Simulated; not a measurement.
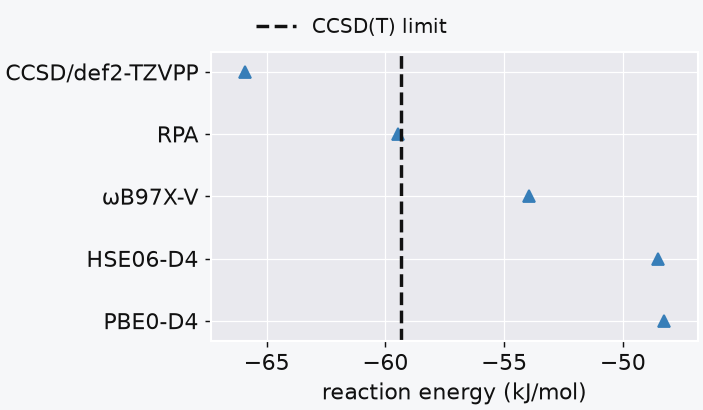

Electronic reaction energy of CH₇AlSeSi ([AlH2][CH2][SiH2][SeH]) + SnH₃OF ([OH][SnH2][F]) → SnH₄SeO ([OH][SnH2][SeH]) + CH₆AlFSi (F[SiH2][CH2][AlH2]) (SMILES in brackets) at several levels (functionals in def2-TZVPP unless a basis is named), isolated molecules at PBE0-D4 triple-zeta geometries, minima by their frequencies, no zero-point or thermal terms. The line is frozen-core CCSD(T) at the basis limit (MP2 extrapolated from triple and quadruple zeta, plus CCSD(T) less MP2 in a smaller set). RPA holds a correlation term that converges slowly with the basis, so part of the distance to the limit is basis error. The distance of CCSD/def2-TZVPP to the limit includes basis error. Core potentials past Kr.

### What range do the values span, the line included?

From −65.9 kJ/mol (CCSD/def2-TZVPP) to −48.3 kJ/mol (PBE0-D4).

### What do zero-point energy and temperature add?

Zero-point change −0.6 kJ/mol; at 298.15 K and 1 bar the CCSD(T) limit plus thermal terms gives an enthalpy of reaction of −57.8 and a free energy of −66.6 kJ/mol (harmonic PBE0-D4 modes, ideal gas).

Known limits of this run: no scalar relativity up to krypton; outer-core shells are correlated without core-valence functions, which makes the correlated values less sure; spin-orbit coupling is left out, and with Sn it can shift these values; one conformer of each flexible molecule.
